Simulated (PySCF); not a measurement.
**C3H10Si2: core binding energies at several levels of theory**

How much do the core binding energies of C3H10Si2 (`C1C[SiH2][SiH2]C1`) depend on the level of theory, and what does each level cost?

Programs: PySCF 2.14.0, with density-fitted response routines of our own. Each step states its level of theory. These are calculated values for one molecule in the gas phase, unless marked as measured. Atoms are numbered from 0 throughout.

## Step 1: Starting geometry

15 atoms, charge 0, multiplicity 1; geometry from: GFN2-xTB. The atoms were then displaced at random by about 0.01 Å, so the start is not that level's minimum.

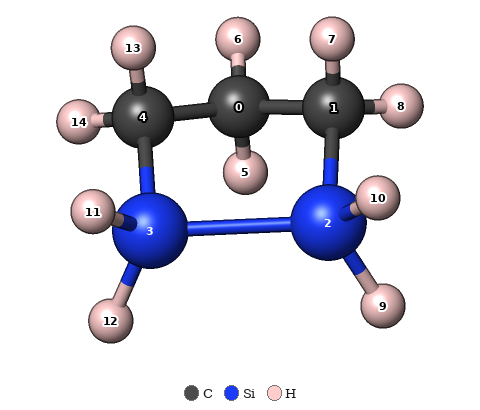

The starting geometry (carbon dark grey, silicon blue, hydrogen pink), atoms numbered.

## Step 2: Relaxing the molecule at PBE0-D3(BJ)/def2-SVP

Job settings and geometry (Å):

```
{"job": {"xc": "PBE0", "basis": "def2-SVP", "d3": "d3bj", "grid": 1, "shake": 0.01, "kind": "geom"}, "charge": 0, "multiplicity": 1}
C      0.236850    -1.272690    -0.342520
C     -1.160420    -0.817550     0.171540
Si    -1.367200     1.074140    -0.083680
Si     0.965930     1.454270    -0.002360
C      1.337170    -0.408750     0.245300
H      0.231440    -1.139620    -1.438270
H      0.392970    -2.307530    -0.120900
H     -1.206610    -1.047500     1.232070
H     -1.937350    -1.382210    -0.305960
H     -2.023080     1.333530    -1.344980
H     -2.221980     1.630040     0.979910
H      1.510170     2.245480     1.103000
H      1.540790     1.939100    -1.244480
H      1.396910    -0.616690     1.330690
H      2.289080    -0.701390    -0.186610
```

Started as:

```console
$ OMP_NUM_THREADS=1 python probes_run.py task.json out
```

This one command runs all jobs of the session in turn.

What it wrote:

```text
step   0  E = -698.67150698  max force = 0.032448
step   1  E = -698.67726475  max force = 0.006426
step   2  E = -698.67742398  max force = 0.001117
step   3  E = -698.67743498  max force = 0.000223
optimisation converged
```

Run time: 27 s. Hardware: 1 thread of Arm Neoverse V2, shared host; peak memory 0.51 GiB.

Along the way:

| step | energy from step 0 (eV) | largest force component (eV/Å) |
| --- | --- | --- |
| 0 | 0.0000 | 1.6685 |
| 1 | -0.1567 | 0.3304 |
| 2 | -0.1610 | 0.0574 |
| 3 | -0.1613 | 0.0115 |

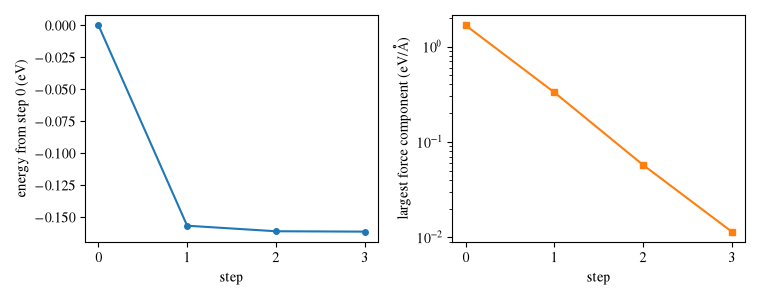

Energy and largest force along the relaxation.

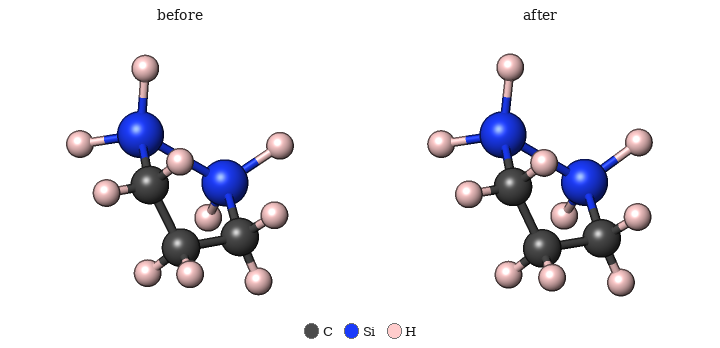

Before and after, at one scale.

Distances of close pairs at the start and the end, largest changes first:

| bond | before (Å) | after (Å) | change (Å) |
| --- | --- | --- | --- |
| Si2–H9 | 1.445 | 1.497 | +0.052 |
| Si3–H12 | 1.452 | 1.497 | +0.045 |
| C0–H6 | 1.070 | 1.103 | +0.034 |
| Si3–H11 | 1.464 | 1.496 | +0.031 |
| C1–H8 | 1.073 | 1.101 | +0.029 |
| Si2–H10 | 1.473 | 1.495 | +0.022 |
| C0–C1 | 1.557 | 1.536 | -0.021 |
| Si2–Si3 | 2.365 | 2.346 | -0.019 |

The end geometry stands in the next job.

| at the end point | value |
| --- | --- |
| point group (found at 0.08 Å tolerance) | Cs |
| rotational constants (GHz, main isotopes) | 3.584, 3.229, 1.878 |
| dipole moment (D) | 1.11 |

## Step 3: Core holes by ΔSCF: SCAN, X2C

Job settings and geometry (Å):

```
{"job": {"kind": "xps"}, "charge": 0, "multiplicity": 1}
C      0.334018    -1.147565    -0.345552
C     -1.042360    -0.756485     0.213109
Si    -1.295845     1.122365    -0.012456
Si     1.008579     1.562157     0.004080
C      1.459462    -0.278590     0.235608
H      0.323654    -1.043597    -1.446071
H      0.536100    -2.214349    -0.148840
H     -1.081936    -0.975801     1.294796
H     -1.850080    -1.340344    -0.255455
H     -1.949642     1.434642    -1.322522
H     -2.109686     1.737627     1.080779
H      1.523646     2.429161     1.108497
H      1.524602     2.098183    -1.294872
H      1.552510    -0.466732     1.320076
H      2.434945    -0.526851    -0.211483
```

Level: delta-SCF UKS SCAN, pcX-2 on the ionised atom, pcseg-1 elsewhere, spin-free X2C.

What it wrote:

```text
ground state, core basis on atom 0 (C), 159 functions
  cycle   1  E = -700.30104052  |g| = 5.02e-01
  cycle   2  E = -700.19561271  |g| = 7.71e-01
  cycle   3  E = -700.36946313  |g| = 6.78e-02
  cycle   4  E = -700.37087393  |g| = 2.33e-02
  cycle   5  E = -700.37100197  |g| = 9.43e-03
  cycle   6  E = -700.37102692  |g| = 1.46e-03
  cycle   7  E = -700.37102615  |g| = 6.11e-04
  cycle   8  E = -700.37102584  |g| = 9.66e-05
  E(ground) = -700.44034009 Eh
hole in C 1s of atom 0
  cycle   1  E = -689.11691507  |g| = 1.51e+00
  cycle   2  E = -688.27480097  |g| = 1.93e+00
  cycle   3  E = -689.64049729  |g| = 3.42e-01
  cycle   4  E = -689.68730430  |g| = 8.95e-02
  cycle   5  E = -689.69039965  |g| = 4.35e-02
  cycle   6  E = -689.69134388  |g| = 9.40e-03
  cycle   7  E = -689.69139745  |g| = 3.55e-03
  cycle   8  E = -689.69140959  |g| = 1.52e-03
  cycle   9  E = -689.69141108  |g| = 7.42e-04
  cycle  10  E = -689.69141255  |g| = 1.19e-04
  E(ion) = -689.75990464 Eh   <S^2> = 0.7704   hole on atom = 1.000   binding energy = 290.629 eV
ground state, core basis on atom 1 (C), 159 functions
  cycle   1  E = -700.37088180  |g| = 5.84e-02
  cycle   2  E = -700.37082404  |g| = 2.42e-02
  cycle   3  E = -700.37084986  |g| = 2.18e-02
  cycle   4  E = -700.37096903  |g| = 1.63e-03
  cycle   5  E = -700.37096980  |g| = 3.88e-04
  E(ground) = -700.44047909 Eh
hole in C 1s of atom 1
  cycle   1  E = -689.13190621  |g| = 1.51e+00
  cycle   2  E = -688.32043145  |g| = 1.90e+00
  cycle   3  E = -689.66441090  |g| = 3.38e-01
  cycle   4  E = -689.71081032  |g| = 8.75e-02
  cycle   5  E = -689.71397224  |g| = 3.39e-02
  cycle   6  E = -689.71451428  |g| = 9.02e-03
  cycle   7  E = -689.71455915  |g| = 3.33e-03
  cycle   8  E = -689.71456618  |g| = 1.19e-03
  cycle   9  E = -689.71456830  |g| = 7.04e-04
  cycle  10  E = -689.71456795  |g| = 2.99e-04
  E(ion) = -689.78291443 Eh   <S^2> = 0.7690   hole on atom = 1.000   binding energy = 290.007 eV
ground state, core basis on atom 2 (Si), 170 functions
  cycle   1  E = -700.46329925  |g| = 2.86e-01
  cycle   2  E = -700.46333344  |g| = 3.31e-02
  cycle   3  E = -700.46326573  |g| = 2.90e-02
  cycle   4  E = -700.46343309  |g| = 7.96e-03
  cycle   5  E = -700.46344836  |g| = 9.08e-04
  cycle   6  E = -700.46345050  |g| = 1.57e-04
  E(ground) = -700.49119674 Eh
hole in Si 1s of atom 2
  cycle   1  E = -631.55307765  |g| = 4.35e+00
  cycle   2  E = -631.57267592  |g| = 2.16e+00
  cycle   3  E = -632.19862630  |g| = 7.82e-01
  cycle   4  E = -632.57653163  |g| = 2.73e-01
  cycle   5  E = -632.62302072  |g| = 8.14e-02
  cycle   6  E = -632.62558295  |g| = 4.31e-02
  cycle   7  E = -632.62662792  |g| = 6.79e-03
  cycle   8  E = -632.62664669  |g| = 3.80e-03
  cycle   9  E = -632.62665444  |g| = 8.88e-04
  cycle  10  E = -632.62665602  |g| = 2.60e-04
  E(ion) = -632.66204768 Eh   <S^2> = 0.7525   hole on atom = 1.000   binding energy = 1845.725 eV
hole in Si 2p of atom 2
  cycle   1  E = -696.21123604  |g| = 1.24e+00
  cycle   2  E = -695.99927934  |g| = 1.15e+00
  cycle   3  E = -696.49936947  |g| = 2.55e-01
  cycle   4  E = -696.54236860  |g| = 9.16e-02
  cycle   5  E = -696.54637059  |g| = 4.71e-02
  cycle   6  E = -696.54766482  |g| = 5.43e-03
  cycle   7  E = -696.54767678  |g| = 2.91e-03
  cycle   8  E = -696.54768238  |g| = 6.92e-04
  cycle   9  E = -696.54768227  |g| = 2.43e-04
  E(ion) = -696.58628385 Eh   <S^2> = 0.7522   hole on atom = 1.002   binding energy = 106.258 eV
  2p3/2 = 106.045 eV   2p1/2 = 106.668 eV
```

Run time: 34 s. Hardware: 1 thread of Arm Neoverse V2, shared host; peak memory 0.68 GiB.

The holes in one table. −ε is the ground-state orbital energy:

| hole | stands for | environment | ΔSCF (eV; 2p as the shell's mean) | −ε (eV) | ⟨S²⟩ |
| --- | --- | --- | --- | --- | --- |
| C1s on C0 | C0 | sp3 CH2 in a ring | 290.63 | 273.9 | 0.770 |
| C1s on C1 | C1, C4 | sp3 CH2 bonded to Si | 290.01 | 273.5 | 0.769 |
| Si1s on Si2 | Si2, Si3 | silicon bonded to C, Si, 2 H, in a 5-membered ring | 1845.73 | 1792.9 | 0.753 |
| Si2p on Si2 | Si2, Si3 | silicon bonded to C, Si, 2 H, in a 5-membered ring | 106.25 | 95.8 | 0.752 |

Each hole run stands for the others of its class of like atoms.

With the spin-orbit splitting: Si2 2p3/2 106.05, 2p1/2 106.67 eV. The table gives each 2p level as the mean over the whole 2p shell (two parts 2p3/2, one part 2p1/2), which differs a little from the single hole in the log.

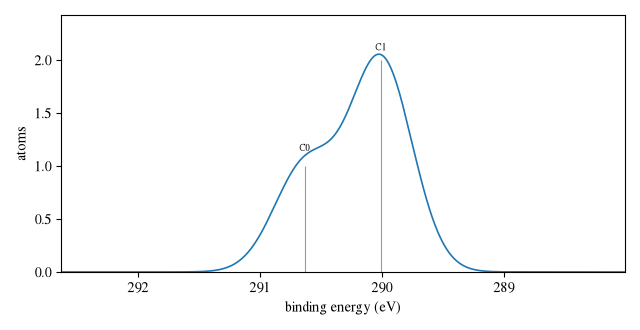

The C1s photoelectron lines, weighted by the number of atoms. Lines are broadened to a width of 0.60 eV (Gaussian).

## Step 4: X-ray photoelectron lines: B3LYP, X2C

Settings changed since step 3:

```diff
@@ -1,2 +1,2 @@
-{"job": {"kind": "xps"}, "charge": 0, "multiplicity": 1}
+{"job": {"kind": "xps", "xc": "B3LYP"}, "charge": 0, "multiplicity": 1}
 C      0.334018    -1.147565    -0.345552
```

Level: delta-SCF UKS B3LYP, pcX-2 on the ionised atom, pcseg-1 elsewhere, spin-free X2C.

What it wrote:

```text
ground state, core basis on atom 0 (C), 159 functions
  cycle   1  E = -700.44377047  |g| = 4.02e-01
  cycle   2  E = -700.40145608  |g| = 5.57e-01
  cycle   3  E = -700.48764464  |g| = 4.13e-02
  cycle   4  E = -700.48813348  |g| = 1.33e-02
  cycle   5  E = -700.48818616  |g| = 4.09e-03
  cycle   6  E = -700.48818898  |g| = 7.39e-04
  cycle   7  E = -700.48819013  |g| = 2.22e-04
  E(ground) = -700.48789449 Eh
hole in C 1s of atom 0
  cycle   1  E = -689.23922988  |g| = 1.52e+00
  cycle   2  E = -688.58930267  |g| = 1.84e+00
  cycle   3  E = -689.77282138  |g| = 2.75e-01
  cycle   4  E = -689.80395821  |g| = 5.02e-02
  cycle   5  E = -689.80509043  |g| = 1.57e-02
  cycle   6  E = -689.80521465  |g| = 4.26e-03
  cycle   7  E = -689.80522674  |g| = 1.36e-03
  cycle   8  E = -689.80522801  |g| = 6.06e-04
  cycle   9  E = -689.80522877  |g| = 1.72e-04
  E(ion) = -689.80483301 Eh   <S^2> = 0.7606   hole on atom = 1.000   binding energy = 290.701 eV
ground state, core basis on atom 1 (C), 159 functions
  cycle   1  E = -700.48811325  |g| = 4.23e-02
  cycle   2  E = -700.48808444  |g| = 1.76e-02
  cycle   3  E = -700.48809985  |g| = 1.57e-02
  cycle   4  E = -700.48815971  |g| = 7.99e-04
  cycle   5  E = -700.48815981  |g| = 2.09e-04
  E(ground) = -700.48793300 Eh
hole in C 1s of atom 1
  cycle   1  E = -689.25496902  |g| = 1.52e+00
  cycle   2  E = -688.61450923  |g| = 1.82e+00
  cycle   3  E = -689.79761579  |g| = 2.70e-01
  cycle   4  E = -689.82783880  |g| = 5.46e-02
  cycle   5  E = -689.82913619  |g| = 1.91e-02
  cycle   6  E = -689.82931896  |g| = 4.00e-03
  cycle   7  E = -689.82932800  |g| = 1.53e-03
  cycle   8  E = -689.82933032  |g| = 7.36e-04
  cycle   9  E = -689.82933218  |g| = 3.01e-04
  E(ion) = -689.82912637 Eh   <S^2> = 0.7604   hole on atom = 1.000   binding energy = 290.041 eV
ground state, core basis on atom 2 (Si), 170 functions
  cycle   1  E = -700.55295960  |g| = 1.63e-01
  cycle   2  E = -700.55302788  |g| = 3.25e-02
  cycle   3  E = -700.55305341  |g| = 2.03e-02
  cycle   4  E = -700.55312205  |g| = 5.13e-03
  cycle   5  E = -700.55312787  |g| = 7.18e-04
  cycle   6  E = -700.55312765  |g| = 6.68e-05
  E(ground) = -700.55286120 Eh
hole in Si 1s of atom 2
  cycle   1  E = -631.68068768  |g| = 4.39e+00
  cycle   2  E = -631.93612134  |g| = 2.05e+00
  cycle   3  E = -632.53946771  |g| = 6.25e-01
  cycle   4  E = -632.74387935  |g| = 2.18e-01
  cycle   5  E = -632.77298225  |g| = 5.31e-02
  cycle   6  E = -632.77435100  |g| = 1.77e-02
  cycle   7  E = -632.77452252  |g| = 2.33e-03
  cycle   8  E = -632.77452583  |g| = 6.35e-04
  cycle   9  E = -632.77452641  |g| = 2.33e-04
  E(ion) = -632.77433543 Eh   <S^2> = 0.7519   hole on atom = 1.000   binding energy = 1844.348 eV
hole in Si 2p of atom 2
  cycle   1  E = -696.30877188  |g| = 1.23e+00
  cycle   2  E = -696.25353947  |g| = 1.04e+00
  cycle   3  E = -696.63002929  |g| = 1.71e-01
  cycle   4  E = -696.64801149  |g| = 6.60e-02
  cycle   5  E = -696.65015483  |g| = 2.96e-02
  cycle   6  E = -696.65064486  |g| = 2.23e-03
  cycle   7  E = -696.65064837  |g| = 8.77e-04
  cycle   8  E = -696.65064902  |g| = 3.42e-04
  E(ion) = -696.65045688 Eh   <S^2> = 0.7523   hole on atom = 1.002   binding energy = 106.190 eV
  2p3/2 = 105.993 eV   2p1/2 = 106.611 eV
```

Run time: 38 s. Hardware: 1 thread of Arm Neoverse V2, shared host; peak memory 0.75 GiB.

Binding energies by hole, beside the orbital energy of the ground state; the difference holds orbital relaxation and, for a density functional, its self-interaction error:

| hole | stands for | environment | ΔSCF (eV; 2p as the shell's mean) | −ε (eV) | ⟨S²⟩ |
| --- | --- | --- | --- | --- | --- |
| C1s on C0 | C0 | sp3 CH2 in a ring | 290.70 | 277.2 | 0.761 |
| C1s on C1 | C1, C4 | sp3 CH2 bonded to Si | 290.04 | 276.8 | 0.760 |
| Si1s on Si2 | Si2, Si3 | silicon bonded to C, Si, 2 H, in a 5-membered ring | 1844.35 | 1802.5 | 0.752 |
| Si2p on Si2 | Si2, Si3 | silicon bonded to C, Si, 2 H, in a 5-membered ring | 106.20 | 98.4 | 0.752 |

Each hole run stands for the others of its class of like atoms.

With the spin-orbit splitting: Si2 2p3/2 105.99, 2p1/2 106.61 eV. The table gives each 2p level as the mean over the whole 2p shell (two parts 2p3/2, one part 2p1/2), which differs a little from the single hole in the log.

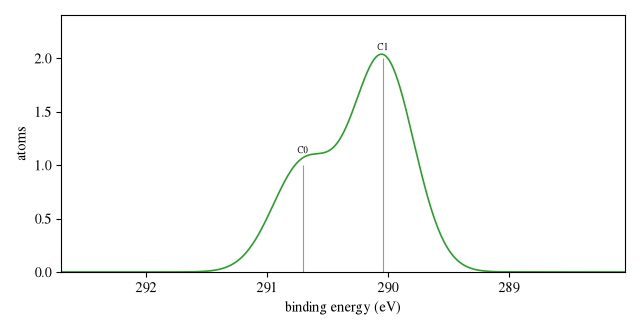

The C1s photoelectron lines, weighted by the number of atoms. Lines are broadened to a width of 0.60 eV (Gaussian).

## Step 5: X-ray photoelectron lines: PBE0, X2C

Settings changed since step 4:

```diff
@@ -1,2 +1,2 @@
-{"job": {"kind": "xps", "xc": "B3LYP"}, "charge": 0, "multiplicity": 1}
+{"job": {"kind": "xps", "xc": "PBE0"}, "charge": 0, "multiplicity": 1}
 C      0.334018    -1.147565    -0.345552
```

Method: delta-SCF UKS PBE0, pcX-2 on the ionised atom, pcseg-1 elsewhere, spin-free X2C.

What it wrote:

```text
ground state, core basis on atom 0 (C), 159 functions
  cycle   1  E = -700.01537918  |g| = 3.38e-01
  cycle   2  E = -699.99533922  |g| = 4.31e-01
  cycle   3  E = -700.04673326  |g| = 3.10e-02
  cycle   4  E = -700.04699892  |g| = 1.02e-02
  cycle   5  E = -700.04702824  |g| = 2.86e-03
  cycle   6  E = -700.04702820  |g| = 5.07e-04
  cycle   7  E = -700.04702922  |g| = 1.63e-04
  E(ground) = -700.04697904 Eh
hole in C 1s of atom 0
  cycle   1  E = -688.81766808  |g| = 1.52e+00
  cycle   2  E = -688.31657924  |g| = 1.71e+00
  cycle   3  E = -689.35187718  |g| = 2.67e-01
  cycle   4  E = -689.38148782  |g| = 4.45e-02
  cycle   5  E = -689.38240617  |g| = 1.29e-02
  cycle   6  E = -689.38249363  |g| = 4.07e-03
  cycle   7  E = -689.38250561  |g| = 1.51e-03
  cycle   8  E = -689.38250949  |g| = 6.41e-04
  cycle   9  E = -689.38250921  |g| = 1.73e-04
  E(ion) = -689.38237542 Eh   <S^2> = 0.7640   hole on atom = 1.000   binding energy = 290.199 eV
ground state, core basis on atom 1 (C), 159 functions
  cycle   1  E = -700.04684687  |g| = 5.86e-02
  cycle   2  E = -700.04682763  |g| = 1.71e-02
  cycle   3  E = -700.04682916  |g| = 1.68e-02
  cycle   4  E = -700.04689818  |g| = 7.08e-04
  cycle   5  E = -700.04689950  |g| = 1.52e-04
  E(ground) = -700.04692176 Eh
hole in C 1s of atom 1
  cycle   1  E = -688.83170299  |g| = 1.52e+00
  cycle   2  E = -688.33636425  |g| = 1.70e+00
  cycle   3  E = -689.37578742  |g| = 2.61e-01
  cycle   4  E = -689.40449688  |g| = 4.85e-02
  cycle   5  E = -689.40555448  |g| = 1.59e-02
  cycle   6  E = -689.40568431  |g| = 3.81e-03
  cycle   7  E = -689.40569492  |g| = 1.59e-03
  cycle   8  E = -689.40569765  |g| = 7.37e-04
  cycle   9  E = -689.40569856  |g| = 2.86e-04
  E(ion) = -689.40572307 Eh   <S^2> = 0.7639   hole on atom = 1.000   binding energy = 289.562 eV
ground state, core basis on atom 2 (Si), 170 functions
  cycle   1  E = -700.11096236  |g| = 2.07e-01
  cycle   2  E = -700.11099045  |g| = 2.59e-02
  cycle   3  E = -700.11096974  |g| = 2.30e-02
  cycle   4  E = -700.11108297  |g| = 4.37e-03
  cycle   5  E = -700.11108754  |g| = 4.74e-04
  E(ground) = -700.11099391 Eh
hole in Si 1s of atom 2
  cycle   1  E = -631.26856135  |g| = 4.39e+00
  cycle   2  E = -631.65417838  |g| = 1.91e+00
  cycle   3  E = -632.18721283  |g| = 5.44e-01
  cycle   4  E = -632.34101854  |g| = 1.80e-01
  cycle   5  E = -632.36115820  |g| = 3.99e-02
  cycle   6  E = -632.36193771  |g| = 1.29e-02
  cycle   7  E = -632.36202963  |g| = 1.84e-03
  cycle   8  E = -632.36203106  |g| = 5.01e-04
  cycle   9  E = -632.36203268  |g| = 2.09e-04
  E(ion) = -632.36198774 Eh   <S^2> = 0.7520   hole on atom = 1.000   binding energy = 1843.544 eV
hole in Si 2p of atom 2
  cycle   1  E = -695.87878917  |g| = 1.23e+00
  cycle   2  E = -695.88639153  |g| = 9.59e-01
  cycle   3  E = -696.20343136  |g| = 1.53e-01
  cycle   4  E = -696.21792838  |g| = 5.46e-02
  cycle   5  E = -696.21944054  |g| = 2.33e-02
  cycle   6  E = -696.21974344  |g| = 2.00e-03
  cycle   7  E = -696.21974594  |g| = 8.42e-04
  cycle   8  E = -696.21974650  |g| = 3.27e-04
  E(ion) = -696.21970720 Eh   <S^2> = 0.7528   hole on atom = 1.002   binding energy = 105.887 eV
  2p3/2 = 105.692 eV   2p1/2 = 106.308 eV
```

It took 38 s on 1 thread of Arm Neoverse V2, shared host; peak memory 0.75 GiB.

Binding energies by hole, beside the orbital energy of the ground state; the difference holds orbital relaxation and, for a density functional, its self-interaction error:

| hole | stands for | environment | ΔSCF (eV; 2p as the shell's mean) | −ε (eV) | ⟨S²⟩ |
| --- | --- | --- | --- | --- | --- |
| C1s on C0 | C0 | sp3 CH2 in a ring | 290.20 | 278.6 | 0.764 |
| C1s on C1 | C1, C4 | sp3 CH2 bonded to Si | 289.56 | 278.2 | 0.764 |
| Si1s on Si2 | Si2, Si3 | silicon bonded to C, Si, 2 H, in a 5-membered ring | 1843.54 | 1806.2 | 0.752 |
| Si2p on Si2 | Si2, Si3 | silicon bonded to C, Si, 2 H, in a 5-membered ring | 105.90 | 99.2 | 0.753 |

Each hole run stands for the others of its class of like atoms.

With the spin-orbit splitting: Si2 2p3/2 105.69, 2p1/2 106.31 eV. The table gives each 2p level as the mean over the whole 2p shell (two parts 2p3/2, one part 2p1/2), which differs a little from the single hole in the log.

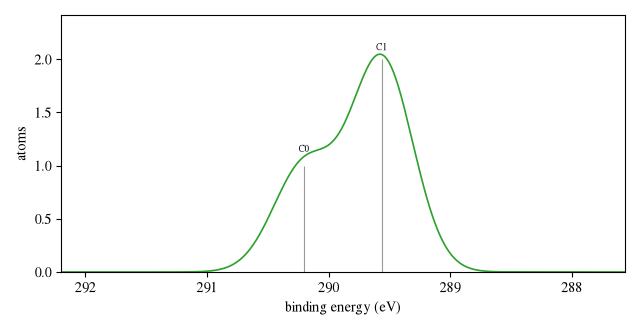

The C1s photoelectron lines, weighted by the number of atoms. Lines are broadened to a width of 0.60 eV (Gaussian).

(Continued in part 2 of 3.)
